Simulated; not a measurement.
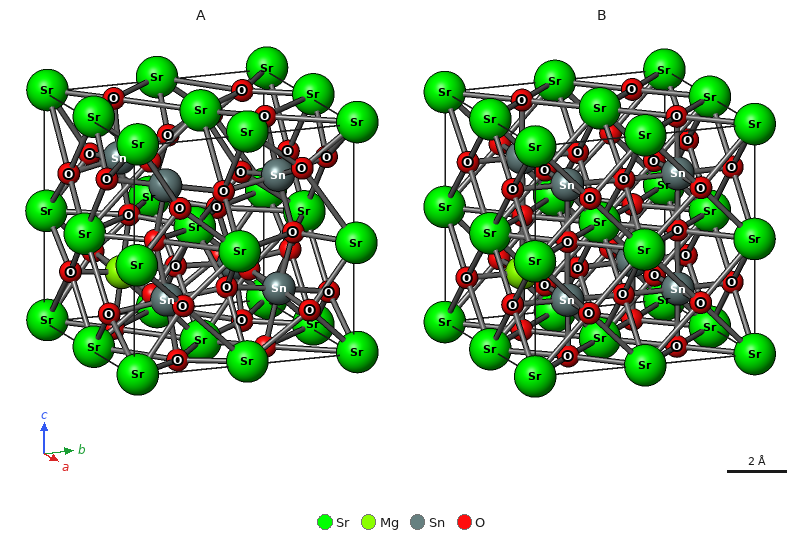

Two geometries of a defect cell of composition Sr₈MgSn₆O₂₄, drawn at one scale. One is the start of a relaxation, the other its converged end. A ball-and-stick model of the cell of the calculation, seen slightly off an axis.

Computed with DFT, PBEsol, PAW, plane waves. Settings: plane-wave cutoff 420 eV; k-point mesh 1 × 1 × 1; mesh shifted by (0.25, 0.25, 0.25); collinear spin; atoms relaxed in a fixed cell; force threshold 0.03 eV/Å; at most 80 steps.

Question: Which of the two is the end point?

Answer: Structure A is the relaxed one. The energy falls by 2.109 eV per cell of the calculation in 21 geometry steps. Largest force component: 2 eV/Å at the start, 0.02 eV/Å at the end. The largest move is that of an O atom, 0.67 Å roughly along [−1 1 3]. Largest moves by element: O 0.67 Å, Sr 0.32 Å, Sn 0.12 Å, Mg 0.03 Å. The cell doesn't change. Some distances before and after: O–Sr 2.900 → 3.696 Å, O–Sr 2.906 → 3.643 Å, O–Sr 2.874 → 3.601 Å, O–Sr 2.843 → 3.534 Å. Bond angles that change, for instance: Sn–O–Sn 178.3° → 150.5°, Sn–O–Sn 177.5° → 151.1°, Sn–O–Sn 179.5° → 153.2°. The program noted that the starting moments weren't kept.

Limits of the set-up: the periodic images lie only 8.1 Å apart, so the values are limited by the cell's size.

The PBEsol relaxation behind this (39 atoms in its input) took 20 s (wall time) on one NVIDIA GB200 GPU, with 8 threads of Arm Neoverse V2. Launch command: `dft run in.yaml --threads 8 --pin off --max-ram 118750MiB --runs-dir r --events-out ev --progress --plain --backend cuda --devices 0, --max-vram 170GiB`. The host was shared, so the time is rough. The program was a development build.
